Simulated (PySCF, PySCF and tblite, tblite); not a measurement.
# C₅H₈O₂: a path driven as rotation about a bond, and NMR exchange, part 2 of 2

PySCF and tblite. Atoms count from 0. The steps go on from the part before.

### Step 7. Shieldings, saddle of leg 1: CAM-B3LYP/pcSseg-1

Job settings and geometry (Å):

```
{"job": {"kind": "nmr", "xc": "CAM-B3LYP", "basis": "pcSseg-1", "pop": false}, "charge": 0, "multiplicity": 1}
C     -2.469854     0.349224    -0.816357
C     -1.438705    -0.064167     0.210038
O     -1.742411    -0.438245     1.320093
C     -0.055173    -0.008730    -0.287525
C      1.028482    -0.056311     0.500126
C      2.429751    -0.084010    -0.032929
O      0.926804     0.015727     1.857883
H     -3.462788     0.328892    -0.375915
H     -2.248142     1.351131    -1.177821
H     -2.435475    -0.334068    -1.662850
H      0.074156     0.060692    -1.356394
H      2.932012    -0.994796     0.293894
H      2.986648     0.760450     0.370560
H      2.441297    -0.041292    -1.116900
H      1.033397    -0.844497     2.274098
```

Output:

```text
coarse grid: 12568 points
cycle   1  E = -345.2906402601  dE =  1.210e+00  |g| = 1.026e+00  |ddm| = 3.393e+00
cycle   2  E = -345.0161911795  dE =  2.744e-01  |g| = 1.631e+00  |ddm| = 2.762e+00
cycle   3  E = -345.4933868843  dE = -4.772e-01  |g| = 1.733e-01  |ddm| = 1.995e+00
cycle   4  E = -345.4986154007  dE = -5.229e-03  |g| = 7.697e-02  |ddm| = 1.650e-01
cycle   5  E = -345.4996865095  dE = -1.071e-03  |g| = 1.929e-02  |ddm| = 7.103e-02
cycle   6  E = -345.4997712638  dE = -8.475e-05  |g| = 5.228e-03  |ddm| = 2.150e-02
cycle   7  E = -345.4997803024  dE = -9.039e-06  |g| = 1.444e-03  |ddm| = 9.479e-03
final grid: 121432 points
cycle   8  E = -345.5773116800  dE = -3.068e-05  |g| = 4.965e-03  |ddm| = 1.919e-02
cycle   9  E = -345.5773089045  dE =  2.775e-06  |g| = 6.527e-03  |ddm| = 8.061e-03
cycle  10  E = -345.5773168830  dE = -7.979e-06  |g| = 1.080e-03  |ddm| = 5.750e-03
cycle  11  E = -345.5773170936  dE = -2.106e-07  |g| = 1.608e-04  |ddm| = 8.398e-04
cycle  12  E = -345.5773170993  dE = -5.734e-09  |g| = 9.964e-05  |ddm| = 2.501e-04
cycle  13  E = -345.5773171014  dE = -2.032e-09  |g| = 1.511e-05  |ddm| = 8.932e-05
cycle  14  E = -345.5773171015  dE = -1.415e-10  |g| = 7.116e-06  |ddm| = 4.676e-05
converged SCF energy = -345.5773171015

GIAO shielding tensors (ppm)
atom      isotropic    diamagn.    paramagn.     s11        s22        s33       span
  0 C      150.506     251.684    -101.178    127.019    135.198    189.302     62.283
  1 C      -17.382     244.818    -262.200   -108.718    -43.171     99.742    208.460
  2 O     -329.335     403.114    -732.448   -934.067   -408.967    355.029   1289.097
  3 C       61.660     262.759    -201.099    -46.164    104.238    126.907    173.071
  4 C        6.095     250.863    -244.768   -101.487     20.583     99.190    200.676
  5 C      157.605     248.132     -90.527    137.052    148.362    187.401     50.349
  6 O      220.949     390.820    -169.871    132.756    198.371    331.721    198.965
  7 H       29.905      28.243       1.662     26.728     28.297     34.691      7.964
  8 H       29.557      30.141      -0.584     26.688     29.513     32.471      5.783
  9 H       29.649      29.900      -0.252     26.776     29.277     32.893      6.118
 10 H       25.962      36.313     -10.352     21.616     24.478     31.792     10.175
 11 H       29.921      28.713       1.208     26.852     28.135     34.775      7.923
 12 H       29.555      28.266       1.289     26.479     27.482     34.704      8.225
 13 H       30.054      30.586      -0.532     26.082     29.396     34.686      8.604
 14 H       29.617      32.586      -2.969     23.212     25.166     40.473     17.260
```

Run time: 19 s. Hardware: 1 thread of INTEL XEON PLATINUM 8581C at 2.30GHz, shared host; peak memory 0.8 GiB.

This run: HOMO -8.29 eV, LUMO 0.03 eV; dipole 3.51 D.

### Step 8. Shieldings, end: CAM-B3LYP/pcSseg-1

Job settings and geometry (Å):

```
{"job": {"kind": "nmr", "xc": "CAM-B3LYP", "basis": "pcSseg-1", "pop": false}, "charge": 0, "multiplicity": 1}
C     -2.495679     0.323817    -0.888393
C     -1.491002     0.038352     0.211751
O     -1.833920    -0.178949     1.352652
C     -0.104121     0.056879    -0.251246
C      0.968296    -0.164251     0.533178
C      2.371837    -0.130171     0.006705
O      0.831792    -0.426492     1.841841
H     -3.504401     0.287738    -0.486779
H     -2.307921     1.309025    -1.310139
H     -2.393287    -0.413634    -1.681636
H      0.060860     0.264154    -1.296141
H      2.865842    -1.084243     0.196155
H      2.940062     0.652681     0.511277
H      2.386592     0.063647    -1.060619
H      1.690867    -0.560995     2.260813
```

Output:

```text
coarse grid: 12568 points
cycle   1  E = -345.2937777047  dE =  1.242e+00  |g| = 1.026e+00  |ddm| = 3.409e+00
cycle   2  E = -345.0066693709  dE =  2.871e-01  |g| = 1.648e+00  |ddm| = 3.063e+00
cycle   3  E = -345.4999558951  dE = -4.933e-01  |g| = 1.719e-01  |ddm| = 2.227e+00
cycle   4  E = -345.5052233150  dE = -5.267e-03  |g| = 7.730e-02  |ddm| = 1.741e-01
cycle   5  E = -345.5063493814  dE = -1.126e-03  |g| = 1.976e-02  |ddm| = 7.091e-02
cycle   6  E = -345.5064373430  dE = -8.796e-05  |g| = 5.679e-03  |ddm| = 2.179e-02
cycle   7  E = -345.5064469088  dE = -9.566e-06  |g| = 1.664e-03  |ddm| = 1.012e-02
final grid: 121432 points
cycle   8  E = -345.5838302585  dE = -3.044e-05  |g| = 5.195e-03  |ddm| = 2.059e-02
cycle   9  E = -345.5838268476  dE =  3.411e-06  |g| = 6.893e-03  |ddm| = 8.655e-03
cycle  10  E = -345.5838359148  dE = -9.067e-06  |g| = 1.114e-03  |ddm| = 6.128e-03
cycle  11  E = -345.5838361389  dE = -2.241e-07  |g| = 1.759e-04  |ddm| = 8.893e-04
cycle  12  E = -345.5838361454  dE = -6.455e-09  |g| = 1.161e-04  |ddm| = 3.191e-04
cycle  13  E = -345.5838361481  dE = -2.685e-09  |g| = 2.236e-05  |ddm| = 1.001e-04
cycle  14  E = -345.5838361483  dE = -1.917e-10  |g| = 7.474e-06  |ddm| = 6.183e-05
converged SCF energy = -345.5838361483

GIAO shielding tensors (ppm)
atom      isotropic    diamagn.    paramagn.     s11        s22        s33       span
  0 C      150.423     251.615    -101.191    124.165    137.398    189.707     65.542
  1 C      -14.179     243.770    -257.950   -105.187    -37.725    100.374    205.561
  2 O     -317.152     402.615    -719.767   -918.758   -392.812    360.115   1278.873
  3 C       77.206     261.271    -184.065    -19.789    121.199    130.206    149.994
  4 C       12.834     252.656    -239.822    -84.538     14.900    108.141    192.679
  5 C      159.504     249.348     -89.844    133.153    154.949    190.410     57.256
  6 O      166.662     389.170    -222.508     54.598    201.382    244.006    189.408
  7 H       30.033      28.187       1.846     26.859     28.411     34.830      7.971
  8 H       29.629      30.014      -0.385     26.677     29.530     32.680      6.003
  9 H       29.632      30.046      -0.413     26.658     29.581     32.659      6.001
 10 H       26.568      36.387      -9.820     22.904     24.357     32.443      9.539
 11 H       29.887      29.150       0.738     26.719     27.882     35.061      8.343
 12 H       29.808      29.127       0.681     26.712     27.718     34.994      8.281
 13 H       29.967      30.801      -0.834     25.737     29.282     34.882      9.146
 14 H       27.241      31.527      -4.286     21.523     25.962     34.239     12.715
```

It took 20 s on 1 thread of INTEL XEON PLATINUM 8581C at 2.30GHz, shared host; peak memory 0.8 GiB.

Key values: HOMO -8.01 eV, LUMO 0.36 eV; dipole 4.88 D.

### Step 9. The path in numbers

Job settings and geometry (Å):

```
{"job": {"smiles": "CC(=O)C=C(C)O", "charge": 0, "mult": 1, "motion": "rotation", "what": "enol ether", "atoms": [4, 6], "drives": [{"terms": [["t", [3, 4, 6, 14], 0.5], ["t", [5, 4, 6, 14], 0.5]], "by": 180, "n": 12}], "study": "path", "level": {"kind": "nmr", "xc": "CAM-B3LYP", "basis": "pcSseg-1"}, "fields": [100, 300, 900], "first": 5, "seed": 43, "kind": "path"}, "charge": 0, "multiplicity": 1}
C     -2.444820     0.258542    -0.727091
C     -1.311547     0.004680     0.232634
O     -1.524052    -0.239154     1.422725
C      0.017299     0.063689    -0.318253
C      1.111111    -0.148544     0.462880
C      2.510985    -0.092768    -0.057129
O      1.014878    -0.418382     1.753798
H     -3.395705     0.188175    -0.206061
H     -2.340506     1.249426    -1.164627
H     -2.414304    -0.472642    -1.532420
H      0.134440     0.281082    -1.365478
H      3.021868    -1.024532     0.178245
H      3.049581     0.709589     0.444651
H      2.526041     0.074018    -1.128922
H      0.040317    -0.425189     1.983138
```

Output:

```text
stationary points (kcal/mol above the start)
  n  kind          group   xTB      DFT    lowest mode
  0  minimum      Cs       0.00     0.00      48.1
  1  saddle       C1      17.32    21.45    -531.3
  2  minimum      Cs      12.54    17.39      59.2

GFN2-xTB energies: T/K, barrier G, reaction G (kcal/mol), k forward, k back (1/s)
 150.00    16.46    12.53   6.51e-12   1.18e+07
 200.00    16.42    12.48    9.5e-06    4.1e+08
 250.00    16.38    12.41     0.0504   3.54e+09
 298.15    16.33    12.33       13.3   1.44e+10
 350.00    16.28    12.23        996   4.29e+10
 400.00    16.23    12.12   2.25e+04   9.43e+10
 500.00    16.15    11.89   1.82e+06   2.86e+11

CAM-B3LYP/pcSseg-1 + D3(BJ) energies: T/K, barrier G, reaction G (kcal/mol), k forward, k back (1/s)
 150.00    20.59    17.38   6.19e-18   1.29e+08
 200.00    20.55    17.33   2.89e-10   2.47e+09
 250.00    20.51    17.25   1.23e-05   1.49e+10
 298.15    20.46    17.17     0.0124   4.82e+10
 350.00    20.41    17.07       2.61    1.2e+11
 400.00    20.37    16.97        124   2.31e+11
 500.00    20.28    16.74   2.84e+04   5.87e+11
```

Barriers by level (kcal/mol; entropies in cal/(mol K)). Zero-point and thermal terms come from xTB in every row. ΔG‡ leaves symmetry out; the rate counts equivalent paths (a factor of 2); effective ΔG‡, where given, is the barrier that would give that rate by Eyring's equation alone:

```csv
level,ΔE‡,with zero-point,ΔH‡,ΔS‡,ΔG‡ (298 K),ΔE of reaction,k at 298 K (1/s),effective ΔG‡
GFN2-xTB,17.32,16.51,16.61,0.9,16.33,12.54,13,15.92
CAM-B3LYP/pcSseg-1 + D3(BJ),21.45,20.64,20.75,0.9,20.46,17.39,0.012,20.05
```

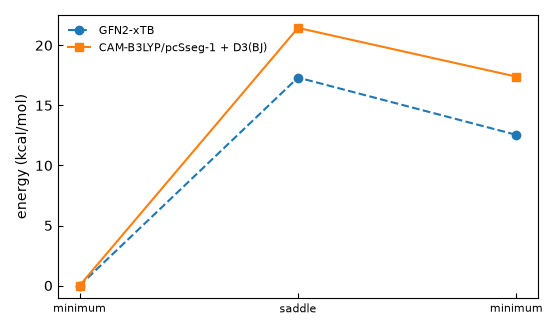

The xTB stationary points, at both levels.

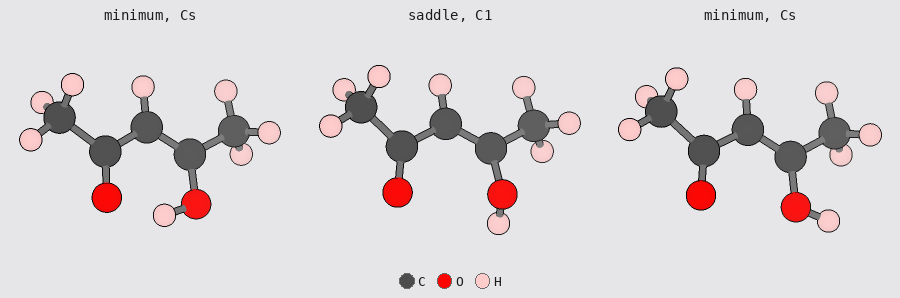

The stationary points in order.

Sites that the driver pairs across this motion, and where their lines would merge (no couplings; faster rotations, inversion at nitrogen or exchange between molecules can average them sooner):

```csv
nucleus,sites: shielding (ppm),proton frequency (MHz),spread (Hz),coalescence (K),lines at 298 K
¹⁷O,O2: -172.5; O2 (end): -317.2,900,17655,not given,–
¹H,H14: 17.38; H14 (end): 27.24,900,8874,not given,–
¹³C,C4: -6.4; C4 (end): 12.8,900,4344,not given,–
¹³C,C1: -26.5; C1 (end): -14.2,900,2793,not given,–
¹⁷O,O6: 153.3; O6 (end): 166.7,900,1635,not given,–
¹³C,C3: 81.2; C3 (end): 77.2,900,904,not given,–
¹³C,C0: 153.4; C0 (end): 150.4,900,679,not given,–
¹³C,C5: 160.7; C5 (end): 159.5,900,278,not given,–
```

A dash: the driver gave no coalescence for this row (it judged the minor form too scarce).

Rows that set an atom against itself at the end compare its shielding in the two forms.

Lines of quadrupolar nuclei are broad, so their coalescence could hardly be seen.

### Step 10. Results

This closing draws on all 2 parts.

```
                             quantity                               value
barrier (CAM-B3LYP/pcSseg-1 + D3(BJ))  ΔE‡ 21.4, ΔG‡(298 K) 20.5 kcal/mol
                   barrier (GFN2-xTB)                   ΔE‡ 17.3 kcal/mol
                        rate at 298 K                           0.012 s⁻¹
                      end of the path        17.4 kcal/mol from the start
```

**Reading.** DFT puts the top 21.4 kcal/mol above the start (xTB: 17.3); the rate from the DFT barrier is 0.012 s⁻¹ at 298 K. An error of 1.4 kcal/mol changes that rate tenfold.

Hardware for the timed runs behind this: one thread of Intel Xeon Platinum 8581C. The machines were shared with other jobs.
